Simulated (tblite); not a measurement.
**Geometry relaxation of CH4GeO2**

CH4GeO2, multiplicity 3, SMILES O[C][O][GeH3], computed with GFN2-xTB geometry optimisation, gas phase (tblite 0.8.0).

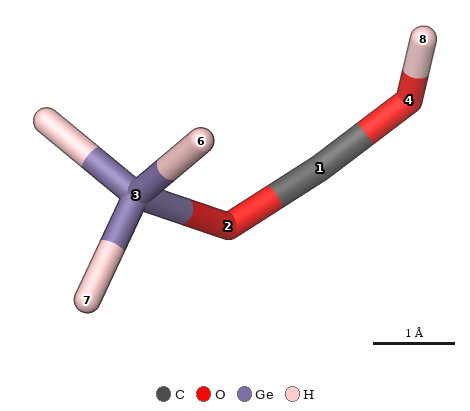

**Figure 1.** The input geometry (stick view, seen at a tilt; atoms are numbered from 1 in the order of the input). Sticks mark near contacts.

Input file:
```
{"job": {"kind": "relax", "xc": "GFN2-xTB", "basis": "xTB"}, "charge": 0, "multiplicity": 3}
C     -0.153330     0.404658    -1.056887
O      0.275195     1.013719     0.111823
Ge     0.815327     0.105801     1.657322
O     -0.573293    -0.391488    -2.109043
H      2.315092    -0.120997     1.594028
H      0.085943    -1.210820     1.730240
H      0.477747     0.947372     2.881329
H     -0.590670    -1.385712    -2.051976
```

The first line tells a small driver script what to run in tblite; the rest is the geometry in Å.

Launched with:
```bash
OMP_NUM_THREADS=1 python <driver script> task.json out
```

What the program printed:
```
step      E/eV     max force
  0    -381.71112    3.173
  1    -381.90612    1.961
  2    -382.10572    1.612
  3    -382.19827    1.319
  4    -382.39852    1.547
  5    -382.45755    1.144
  6    -382.62636    1.652
  7    -382.72997    1.757
  8    -382.86942    1.344
  9    -382.90714    1.116
 10    -382.93152    0.708
 11    -382.95003    0.468
 12    -382.96947    0.531
 13    -382.98099    0.376
 14    -382.99041    0.195
 15    -382.99241    0.137
 16    -382.99459    0.136
 17    -382.99711    0.186
 18    -383.00023    0.177
 19    -383.00267    0.171
 20    -383.00445    0.145
 21    -383.00571    0.117
 22    -383.00654    0.108
 23    -383.00715    0.079
 24    -383.00783    0.086
 25    -383.00916    0.146
 26    -383.01269    0.316
 27    -383.01367    0.510
 28    -383.02144    0.366
 29    -383.02638    0.271
 30    -383.02747    0.535
 31    -383.03193    0.160
 32    -383.03334    0.154
 33    -383.03675    0.438
 34    -383.03999    0.209
 35    -383.04344    0.099
 36    -383.04484    0.084
 37    -383.04559    0.077
 38    -383.04630    0.074
 39    -383.04692    0.059
 40    -383.04718    0.036
 41    -383.04726    0.033
 42    -383.04732    0.027
 43    -383.04742    0.043
 44    -383.04764    0.065
 45    -383.04801    0.079
 46    -383.04851    0.065
 47    -383.04896    0.044
 48    -383.04918    0.107
 49    -383.04915    0.099
 50    -383.04946    0.049
 51    -383.04959    0.052
 52    -383.05007    0.155
 53    -383.05061    0.088
 54    -383.05089    0.070
 55    -383.05134    0.100
 56    -383.05171    0.026
 57    -383.05188    0.034
 58    -383.05206    0.026
 59    -383.05211    0.020
 60    -383.05217    0.030
 61    -383.05220    0.037
 62    -383.05229    0.047
 63    -383.05243    0.054
 64    -383.05260    0.049
 65    -383.05274    0.024
 66    -383.05280    0.020
 67    -383.05283    0.022
 68    -383.05288    0.032
 69    -383.05298    0.042
 70    -383.05318    0.058
 71    -383.05347    0.058
 72    -383.05368    0.144
 73    -383.05385    0.043
 74    -383.05411    0.048
 75    -383.05430    0.030
 76    -383.05441    0.026
 77    -383.05447    0.021
 78    -383.05453    0.022
 79    -383.05461    0.028
 80    -383.05468    0.025
 81    -383.05472    0.015
 82    -383.05473    0.009
 83    -383.05474    0.004
```

Trajectory as extended XYZ (Å, eV, eV/Å), 29 frames, from step=0 to step=83:
```
8
Properties=species:S:1:pos:R:3:forces:R:3 step=0 energy=-381.71112
C    -0.1533    0.4047   -1.0569    0.1160   1.3400  -0.1250
O     0.2752    1.0137    0.1118   -0.8760  -2.5410  -1.6860
Ge    0.8153    0.1058    1.6573    0.0860   0.3430   0.1480
O    -0.5733   -0.3915   -2.1090    0.5960   0.1910   1.7260
H     2.3151   -0.1210    1.5940   -0.1620  -0.0470  -0.0700
H     0.0859   -1.2108    1.7302    0.0040  -0.0240  -0.0840
H     0.4777    0.9474    2.8813    0.0250  -0.0340  -0.3860
H    -0.5907   -1.3857   -2.0520    0.2100   0.7720   0.4760
8
Properties=species:S:1:pos:R:3:forces:R:3 step=3 energy=-382.19827
C    -0.1545    0.4988   -1.1165    0.2980   0.9950  -0.7960
O     0.2286    0.8625    0.0601   -0.1460  -0.3170   1.2720
Ge    0.8193    0.1147    1.6629   -0.0320  -0.3730  -0.3450
O    -0.5472   -0.3801   -2.0233   -0.5310  -0.0860  -0.8590
H     2.3078   -0.1270    1.5913    0.1020  -0.0960   0.0340
H     0.0901   -1.2117    1.7277    0.0890  -0.0310   0.0810
H     0.4777    0.9513    2.8550   -0.0910   0.2420  -0.2110
H    -0.5697   -1.3460   -2.0004    0.3110  -0.3330   0.8240
8
Properties=species:S:1:pos:R:3:forces:R:3 step=6 energy=-382.62636
C    -0.0939    0.6191   -1.2011    0.4610  -0.6060  -0.3670
O     0.1290    0.6990    0.0909   -0.8480   0.0810  -0.1410
Ge    0.8223    0.0674    1.6177    0.2100   0.0790   0.0920
O    -0.6022   -0.3285   -2.0495    0.1040  -0.7650   1.0180
H     2.3187   -0.1432    1.5901    0.1120  -0.0570  -0.0130
H     0.1017   -1.2270    1.7406   -0.1040  -0.3310   0.1100
H     0.4623    0.9909    2.7846   -0.0410  -0.0480  -0.6480
H    -0.4858   -1.3151   -1.8165    0.1060   1.6480  -0.0510
8
Properties=species:S:1:pos:R:3:forces:R:3 step=9 energy=-382.90714
C     0.0022    0.5882   -1.2168    0.3110   0.3980  -0.6100
O    -0.0239    0.6397    0.0565   -0.3870   0.5320   0.9020
Ge    0.8390    0.0322    1.5879    0.0500  -0.0720   0.1530
O    -0.6318   -0.2991   -1.9987   -0.1240   0.0310  -0.1570
H     2.3398   -0.1572    1.5869    0.0630  -0.1210   0.0410
H     0.1012   -1.2667    1.7639    0.1070  -0.0520   0.1500
H     0.4462    1.0133    2.6755   -0.0230  -0.1350  -0.4230
H    -0.4206   -1.1879   -1.6984    0.0020  -0.5800  -0.0560
8
Properties=species:S:1:pos:R:3:forces:R:3 step=12 energy=-382.96947
C     0.0250    0.5773   -1.2066   -0.0120   0.1800   0.3480
O    -0.0542    0.7224    0.0854   -0.0160   0.0070  -0.5300
Ge    0.8408    0.0240    1.5957   -0.0080  -0.1610  -0.1990
O    -0.6300   -0.3043   -1.9947    0.1340   0.1460   0.4060
H     2.3457   -0.1675    1.5870   -0.0850  -0.0820  -0.0450
H     0.1105   -1.2776    1.7813    0.1200  -0.0590   0.0940
H     0.4418    1.0021    2.6332   -0.1070   0.1540   0.0250
H    -0.4275   -1.2138   -1.7246   -0.0250  -0.1850  -0.1000
8
Properties=species:S:1:pos:R:3:forces:R:3 step=15 energy=-382.99241
C     0.0347    0.5894   -1.1950   -0.0320   0.0180  -0.1120
O    -0.0735    0.7593    0.0708    0.0880   0.0480   0.0620
Ge    0.8413    0.0109    1.5869   -0.0440   0.0560  -0.0560
O    -0.6218   -0.3010   -1.9609   -0.0570  -0.0820   0.0070
H     2.3425   -0.1819    1.5841   -0.0270  -0.0880  -0.0100
H     0.1257   -1.2906    1.7993    0.0680  -0.0920   0.0750
H     0.4309    1.0079    2.6094   -0.0520   0.0490   0.0250
H    -0.4277   -1.2314   -1.7377    0.0570   0.0910   0.0100
8
Properties=species:S:1:pos:R:3:forces:R:3 step=18 energy=-383.00023
C     0.0327    0.6013   -1.2029   -0.0560  -0.1010  -0.0060
O    -0.0635    0.7769    0.0661    0.0860   0.0450  -0.0200
Ge    0.8308    0.0147    1.5718   -0.0500   0.0040   0.1540
O    -0.6317   -0.3043   -1.9455   -0.1130   0.1200  -0.0660
H     2.3343   -0.2055    1.5798   -0.0470  -0.0160  -0.0230
H     0.1470   -1.3124    1.8216    0.0520   0.0570   0.0080
H     0.4156    1.0203    2.6028    0.0090  -0.0790  -0.1030
H    -0.4132   -1.2285   -1.7368    0.1180  -0.0300   0.0550
8
Properties=species:S:1:pos:R:3:forces:R:3 step=21 energy=-383.00571
C     0.0295    0.5991   -1.2078    0.0220   0.0430  -0.0050
O    -0.0477    0.7954    0.0601    0.0270  -0.0210  -0.0180
Ge    0.8204    0.0152    1.5744    0.0560  -0.0870   0.0270
O    -0.6517   -0.3030   -1.9384   -0.0280  -0.0690   0.0900
H     2.3222   -0.2235    1.5740   -0.0500   0.0410  -0.0170
H     0.1669   -1.3229    1.8388   -0.0260   0.0500  -0.0090
H     0.4041    1.0233    2.5893   -0.0130   0.0010  -0.0130
H    -0.3917   -1.2209   -1.7337    0.0110   0.0430  -0.0550
8
Properties=species:S:1:pos:R:3:forces:R:3 step=24 energy=-383.00783
C     0.0295    0.6020   -1.2100    0.0220  -0.0250   0.0040
O    -0.0371    0.8018    0.0569    0.0300  -0.0090   0.0450
Ge    0.8216    0.0076    1.5794   -0.0280   0.0400  -0.0600
O    -0.6632   -0.3056   -1.9246   -0.0500   0.0210   0.0450
H     2.3133   -0.2252    1.5696    0.0660   0.0270  -0.0070
H     0.1702   -1.3218    1.8446   -0.0740  -0.0420   0.0020
H     0.3986    1.0228    2.5815   -0.0030   0.0100   0.0090
H    -0.3810   -1.2190   -1.7405    0.0380  -0.0210  -0.0370
8
Properties=species:S:1:pos:R:3:forces:R:3 step=27 energy=-383.01367
C     0.0339    0.5967   -1.2112   -0.1280  -0.2530   0.2410
O     0.0580    0.8448    0.0628    0.0310  -0.1190  -0.1410
Ge    0.8171   -0.0132    1.5766   -0.4180   0.2910   0.0120
O    -0.7463   -0.3288   -1.8164    0.3850  -0.2280   0.1560
H     2.2957   -0.2119    1.5414    0.2450  -0.0330  -0.0130
H     0.1417   -1.3307    1.8710    0.0010  -0.0040  -0.0960
H     0.3692    1.0241    2.5622    0.1030  -0.0830  -0.0810
H    -0.3173   -1.2184   -1.8296   -0.2190   0.4300  -0.0770
8
Properties=species:S:1:pos:R:3:forces:R:3 step=30 energy=-383.02747
C     0.0411    0.5627   -1.1918   -0.0070   0.0160   0.1170
O     0.1072    0.8448    0.0799   -0.0570  -0.1000  -0.0820
Ge    0.8033   -0.0036    1.5764    0.0060  -0.0160   0.0040
O    -0.7722   -0.3496   -1.7600    0.3600  -0.3920   0.0500
H     2.3136   -0.1765    1.5313   -0.1780  -0.0740   0.0030
H     0.0921   -1.3179    1.8507    0.1440   0.0840  -0.1230
H     0.3761    1.0138    2.5732    0.0210   0.0950   0.0380
H    -0.3093   -1.2113   -1.9028   -0.2870   0.3870  -0.0070
8
Properties=species:S:1:pos:R:3:forces:R:3 step=33 energy=-383.03675
C     0.0478    0.5536   -1.1821   -0.0050  -0.0090   0.0300
O     0.1125    0.8414    0.0897   -0.0620  -0.0430  -0.0610
Ge    0.7969    0.0038    1.5772    0.0680   0.0340   0.0650
O    -0.7708   -0.3569   -1.7447    0.2700  -0.3450   0.0080
H     2.3014   -0.1781    1.5298   -0.1250  -0.0610  -0.0110
H     0.0973   -1.3087    1.8323    0.0630  -0.0070  -0.0860
H     0.3817    1.0205    2.5806    0.0090   0.0730   0.0190
H    -0.3148   -1.2132   -1.9262   -0.2180   0.3590   0.0350
8
Properties=species:S:1:pos:R:3:forces:R:3 step=36 energy=-383.04484
C     0.0597    0.5420   -1.1724    0.0010   0.0000  -0.0080
O     0.1005    0.8380    0.0987   -0.0160   0.0210  -0.0420
Ge    0.7921    0.0170    1.5821    0.0210   0.0160   0.0800
O    -0.7623   -0.3629   -1.7381   -0.0100  -0.0340   0.0130
H     2.2809   -0.1919    1.5292    0.0390  -0.0170  -0.0320
H     0.1164   -1.3042    1.8092   -0.0380  -0.0590  -0.0270
H     0.3885    1.0351    2.5858   -0.0100   0.0510   0.0280
H    -0.3237   -1.2106   -1.9376    0.0130   0.0230  -0.0120
8
Properties=species:S:1:pos:R:3:forces:R:3 step=39 energy=-383.04692
C     0.0674    0.5272   -1.1643   -0.0280   0.0240  -0.0220
O     0.1105    0.8457    0.1014   -0.0060   0.0110  -0.0260
Ge    0.7904    0.0226    1.5940   -0.0150  -0.0560   0.0120
O    -0.7695   -0.3772   -1.7140    0.0370  -0.0400   0.0120
H     2.2777   -0.1917    1.5209    0.0250  -0.0120  -0.0050
H     0.1082   -1.3059    1.7929    0.0020   0.0290   0.0000
H     0.3891    1.0465    2.5937   -0.0050   0.0200   0.0290
H    -0.3217   -1.2047   -1.9678   -0.0100   0.0240   0.0010
8
Properties=species:S:1:pos:R:3:forces:R:3 step=42 energy=-383.04732
C     0.0642    0.5304   -1.1669   -0.0120   0.0030   0.0040
O     0.1125    0.8484    0.0980   -0.0090   0.0030  -0.0020
Ge    0.7901    0.0202    1.5966    0.0090   0.0140  -0.0160
O    -0.7695   -0.3800   -1.7112    0.0090  -0.0250   0.0070
H     2.2799   -0.1937    1.5193   -0.0090  -0.0100   0.0090
H     0.1069   -1.3065    1.7941   -0.0070   0.0130   0.0030
H     0.3878    1.0485    2.5962    0.0110  -0.0170  -0.0040
H    -0.3198   -1.2048   -1.9692    0.0080   0.0190   0.0000
8
Properties=species:S:1:pos:R:3:forces:R:3 step=45 energy=-383.04801
C     0.0559    0.5348   -1.1683   -0.0250  -0.0250   0.0490
O     0.1171    0.8584    0.0943   -0.0060   0.0060  -0.0130
Ge    0.7884    0.0209    1.5924    0.0550   0.0560  -0.0100
O    -0.7712   -0.3963   -1.6885    0.0050  -0.0250  -0.0260
H     2.2789   -0.2025    1.5182   -0.0260  -0.0070   0.0120
H     0.1003   -1.2987    1.7956   -0.0320  -0.0290  -0.0090
H     0.3900    1.0458    2.5977    0.0160  -0.0090  -0.0130
H    -0.3073   -1.2000   -1.9845    0.0120   0.0330   0.0100
8
Properties=species:S:1:pos:R:3:forces:R:3 step=48 energy=-383.04918
C     0.0389    0.5314   -1.1621   -0.0140   0.0060  -0.0090
O     0.1185    0.8784    0.0897   -0.0100   0.0080   0.0300
Ge    0.7920    0.0304    1.5869   -0.0180  -0.0230   0.0120
O    -0.7714   -0.4355   -1.6469   -0.0650   0.0600   0.0140
H     2.2757   -0.2199    1.5184    0.0230  -0.0140   0.0090
H     0.0781   -1.2791    1.7847    0.0010   0.0040  -0.0240
H     0.4033    1.0419    2.6066    0.0140   0.0340   0.0000
H    -0.2831   -1.1851   -2.0204    0.0690  -0.0750  -0.0320
8
Properties=species:S:1:pos:R:3:forces:R:3 step=51 energy=-383.04959
C     0.0337    0.5304   -1.1600   -0.0210   0.0070  -0.0030
O     0.1177    0.8831    0.0896   -0.0100   0.0010   0.0250
Ge    0.7922    0.0327    1.5876   -0.0110  -0.0100   0.0060
O    -0.7712   -0.4465   -1.6358   -0.0250   0.0260  -0.0010
H     2.2754   -0.2258    1.5185    0.0160  -0.0120   0.0110
H     0.0725   -1.2738    1.7782   -0.0040  -0.0010  -0.0170
H     0.4081    1.0442    2.6103    0.0170   0.0220  -0.0110
H    -0.2764   -1.1818   -2.0314    0.0380  -0.0340  -0.0100
8
Properties=species:S:1:pos:R:3:forces:R:3 step=54 energy=-383.05089
C     0.0041    0.5385   -1.1566   -0.0260  -0.0060   0.0270
O     0.0990    0.8932    0.0894    0.0100   0.0010   0.0100
Ge    0.7958    0.0377    1.5831    0.0300   0.0290   0.0010
O    -0.7646   -0.4767   -1.6144   -0.0350   0.0490   0.0080
H     2.2791   -0.2522    1.5273   -0.0200   0.0000   0.0000
H     0.0552   -1.2551    1.7609   -0.0220  -0.0340   0.0030
H     0.4302    1.0499    2.6145    0.0120   0.0030  -0.0290
H    -0.2469   -1.1728   -2.0474    0.0520  -0.0420  -0.0210
8
Properties=species:S:1:pos:R:3:forces:R:3 step=57 energy=-383.05188
C    -0.0257    0.5499   -1.1545    0.0000   0.0130   0.0150
O     0.0828    0.8959    0.0907    0.0080  -0.0040   0.0200
Ge    0.8013    0.0388    1.5770   -0.0080  -0.0100   0.0010
O    -0.7612   -0.4881   -1.6123   -0.0190   0.0100   0.0020
H     2.2817   -0.2727    1.5374   -0.0010   0.0010  -0.0150
H     0.0455   -1.2483    1.7554   -0.0040  -0.0010   0.0060
H     0.4465    1.0549    2.6068    0.0010   0.0120  -0.0130
H    -0.2188   -1.1679   -2.0436    0.0230  -0.0210  -0.0140
8
Properties=species:S:1:pos:R:3:forces:R:3 step=60 energy=-383.05217
C    -0.0263    0.5544   -1.1539   -0.0050  -0.0040   0.0030
O     0.0834    0.8867    0.0965    0.0000  -0.0050   0.0050
Ge    0.8002    0.0338    1.5777   -0.0020  -0.0010   0.0020
O    -0.7637   -0.4752   -1.6267    0.0280  -0.0090  -0.0020
H     2.2825   -0.2687    1.5367   -0.0060   0.0000  -0.0190
H     0.0499   -1.2562    1.7599   -0.0050   0.0010   0.0090
H     0.4443    1.0596    2.5972   -0.0010   0.0020  -0.0040
H    -0.2182   -1.1718   -2.0306   -0.0100   0.0170   0.0060
8
Properties=species:S:1:pos:R:3:forces:R:3 step=63 energy=-383.05243
C    -0.0262    0.5532   -1.1488   -0.0320  -0.0260   0.0050
O     0.0845    0.8867    0.1025    0.0030  -0.0020  -0.0190
Ge    0.7980    0.0336    1.5789    0.0030  -0.0100  -0.0070
O    -0.7601   -0.4830   -1.6164    0.0520   0.0110  -0.0040
H     2.2795   -0.2708    1.5264   -0.0140   0.0000  -0.0130
H     0.0432   -1.2536    1.7593   -0.0010   0.0010   0.0120
H     0.4460    1.0635    2.5940    0.0020   0.0050   0.0120
H    -0.2130   -1.1671   -2.0390   -0.0130   0.0200   0.0140
8
Properties=species:S:1:pos:R:3:forces:R:3 step=66 energy=-383.05280
C    -0.0454    0.5593   -1.1427    0.0060  -0.0030  -0.0030
O     0.0789    0.8903    0.1079   -0.0090   0.0040  -0.0020
Ge    0.7965    0.0333    1.5754   -0.0070   0.0020   0.0000
O    -0.7494   -0.5002   -1.6008   -0.0080   0.0060  -0.0050
H     2.2744   -0.2877    1.5130   -0.0060   0.0030  -0.0090
H     0.0300   -1.2459    1.7626   -0.0030   0.0000   0.0070
H     0.4558    1.0704    2.5876    0.0140  -0.0030   0.0140
H    -0.1888   -1.1568   -2.0462    0.0130  -0.0080  -0.0020
8
Properties=species:S:1:pos:R:3:forces:R:3 step=69 energy=-383.05298
C    -0.0612    0.5621   -1.1384    0.0240   0.0160  -0.0110
O     0.0697    0.8939    0.1109   -0.0150   0.0030   0.0120
Ge    0.7948    0.0347    1.5726   -0.0060   0.0110   0.0090
O    -0.7406   -0.5150   -1.5917   -0.0350   0.0090   0.0050
H     2.2697   -0.3007    1.5029   -0.0030   0.0030  -0.0110
H     0.0177   -1.2368    1.7638   -0.0050  -0.0060   0.0060
H     0.4698    1.0734    2.5891    0.0130  -0.0070   0.0060
H    -0.1679   -1.1491   -2.0524    0.0260  -0.0290  -0.0150
8
Properties=species:S:1:pos:R:3:forces:R:3 step=72 energy=-383.05368
C    -0.0894    0.5681   -1.1233    0.0400   0.0640  -0.0080
O     0.0325    0.8925    0.1318   -0.0180  -0.0060   0.0090
Ge    0.7764    0.0330    1.5714    0.0180   0.0320   0.0230
O    -0.7077   -0.5396   -1.5881   -0.1180   0.0400   0.0480
H     2.2403   -0.3230    1.4345   -0.0010  -0.0100  -0.0110
H    -0.0194   -1.2211    1.7928   -0.0030  -0.0080   0.0040
H     0.5214    1.0844    2.5951   -0.0060  -0.0140  -0.0020
H    -0.1021   -1.1319   -2.0573    0.0870  -0.0960  -0.0620
8
Properties=species:S:1:pos:R:3:forces:R:3 step=75 energy=-383.05430
C    -0.0824    0.5716   -1.1268    0.0070   0.0010   0.0140
O     0.0258    0.8892    0.1316    0.0010  -0.0010   0.0050
Ge    0.7749    0.0321    1.5739   -0.0020   0.0010  -0.0110
O    -0.7103   -0.5276   -1.6005   -0.0270   0.0120  -0.0060
H     2.2375   -0.3182    1.4307    0.0190  -0.0120  -0.0140
H    -0.0129   -1.2279    1.8006    0.0000   0.0140   0.0010
H     0.5227    1.0829    2.5958   -0.0180   0.0070   0.0200
H    -0.1033   -1.1396   -2.0484    0.0200  -0.0210  -0.0090
8
Properties=species:S:1:pos:R:3:forces:R:3 step=78 energy=-383.05453
C    -0.0724    0.5711   -1.1288    0.0000  -0.0060  -0.0040
O     0.0241    0.8838    0.1324   -0.0050  -0.0040   0.0060
Ge    0.7725    0.0307    1.5762    0.0150   0.0120   0.0090
O    -0.7135   -0.5136   -1.6177   -0.0120   0.0130   0.0050
H     2.2371   -0.3093    1.4239    0.0030  -0.0120  -0.0100
H    -0.0072   -1.2337    1.8087    0.0010   0.0150  -0.0010
H     0.5205    1.0810    2.6013   -0.0160  -0.0100  -0.0020
H    -0.1090   -1.1475   -2.0393    0.0120  -0.0080  -0.0020
8
Properties=species:S:1:pos:R:3:forces:R:3 step=81 energy=-383.05472
C    -0.0751    0.5719   -1.1275   -0.0020  -0.0010  -0.0030
O     0.0180    0.8809    0.1351   -0.0050  -0.0010  -0.0020
Ge    0.7740    0.0319    1.5768    0.0030   0.0120   0.0020
O    -0.7116   -0.5124   -1.6233    0.0070   0.0100   0.0090
H     2.2360   -0.3140    1.4136    0.0010  -0.0040  -0.0010
H    -0.0093   -1.2281    1.8137   -0.0030  -0.0080   0.0000
H     0.5211    1.0797    2.6037   -0.0010  -0.0020  -0.0040
H    -0.1011   -1.1475   -2.0354   -0.0010  -0.0060  -0.0010
8
Properties=species:S:1:pos:R:3:forces:R:3 step=83 energy=-383.05474
C    -0.0769    0.5730   -1.1270    0.0000  -0.0010   0.0030
O     0.0156    0.8809    0.1359    0.0000   0.0020  -0.0010
Ge    0.7738    0.0323    1.5766   -0.0010   0.0000  -0.0030
O    -0.7098   -0.5132   -1.6225    0.0040   0.0000  -0.0010
H     2.2350   -0.3165    1.4111    0.0010   0.0000   0.0000
H    -0.0102   -1.2276    1.8148   -0.0010  -0.0020  -0.0010
H     0.5225    1.0805    2.6030   -0.0010   0.0010   0.0010
H    -0.0980   -1.1469   -2.0351   -0.0020   0.0000   0.0020
```

Summary:

```tsv
quantity	value
outcome	converged
total energy	−383.0547 eV
hardware	1 CPU thread, shared host
wall time	1.4 s
peak memory	0.18 GiB
```

Hardware: one thread of Arm Neoverse N1. The machine was shared with other jobs.
